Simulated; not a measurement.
## Electronic structure of C$_{2}$H$_{4}$BO (charge −1) in real space

Input file:

```
crystal:
  periodic: [false, false, false]
  atoms:
    - {symbol: B, position_ang: [-0.499145, 1.113023, -0.377080]}
    - {symbol: C, position_ang: [0.193812, 0.117140, 0.673234]}
    - {symbol: C, position_ang: [0.472383, -1.175818, 0.024833]}
    - {symbol: O, position_ang: [1.566467, -1.693168, -0.104324]}
    - {symbol: H, position_ang: [-0.733377, 0.008459, 1.276880]}
    - {symbol: H, position_ang: [-0.339501, 2.236579, 0.101604]}
    - {symbol: H, position_ang: [1.031220, 0.450307, 1.302807]}
    - {symbol: H, position_ang: [-0.427253, -1.645488, -0.426507]}
basis:
  gaussian: {orbitals: "def2-TZVPPD.json"}
total_charge: -1
hamiltonian: {xc: pbe0, dispersion: d4}
output: {orbitals: {seedname: orbitals}}
```

Command:

```sh
dft run in.yaml --threads 2 --pin off --events-out ev --progress --plain --max-ram 4352MiB
```

Geometry: PBE0-D4/def2-TZVPD; the highest occupied orbital lies above zero, a sign that basis and functional describe the outermost electron poorly.

The calculation used an electronic-structure code, RKS PBE0-D4/def2-TZVPPD.

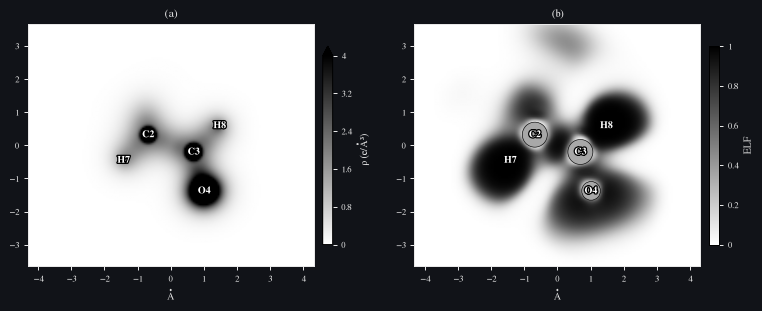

Figure 1. (a) total electron density; (b) ELF on the plane of atoms O4, C3 and H8. Grey discs cover the atomic cores in the ELF map.

Q: Describe what can be read from this map.

A: The plane passes through C, O and H nuclei. C–O (1.22 Å): the density is about 3.3 e/Å³ at the midpoint; the ELF peaks at about 0.85 between the atoms (a multiple bond). C–C (1.47 Å): the density is about 1.9 e/Å³ at the midpoint; the ELF peaks at about 0.95 between the atoms (a covalent bond). C–H (1.10 Å): ρ is about 1.9 e/Å³ halfway; the ELF climbs to about 1 towards the hydrogen, as it does in any bond to H: a covalent bond by its length. The ELF also peaks beside O4, away from the bonds: lone-pair regions.

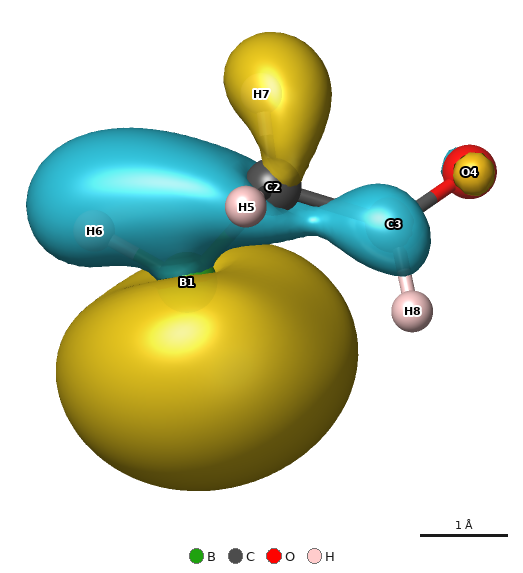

Figure 2. The HOMO at ±0.08 Å⁻³ᐟ² (yellow and cyan are the two phases), seen at an oblique angle.

Q: What is the character of this orbital?

A: It lies mainly on B1 (about 75 %), C2 (about 10 %) and H6 (about 5 %). Its energy is 0.76 eV.

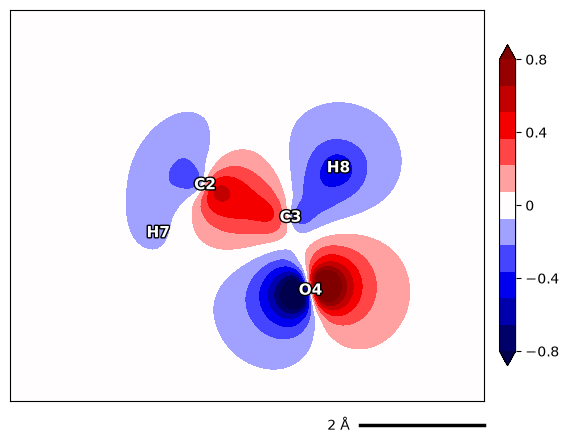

Figure 3. The HOMO−1 on the plane of atoms O4, C3 and H8 (values in Å⁻³ᐟ²; the overall sign is arbitrary).

Q: What is the character of this orbital?

A: By Hirshfeld shares it lies mainly on O4 (about 50 %), C2 (about 15 %), C3 (about 15 %), H8 (about 10 %) and B1 (about 5 %). Its energy is −2.65 eV.

The PBE0-D4/def2-TZVPPD run behind this (8 atoms in its input) took 3.3 s (wall time) on 2 threads of Arm Neoverse V1. The host was shared, and the program was a development build.
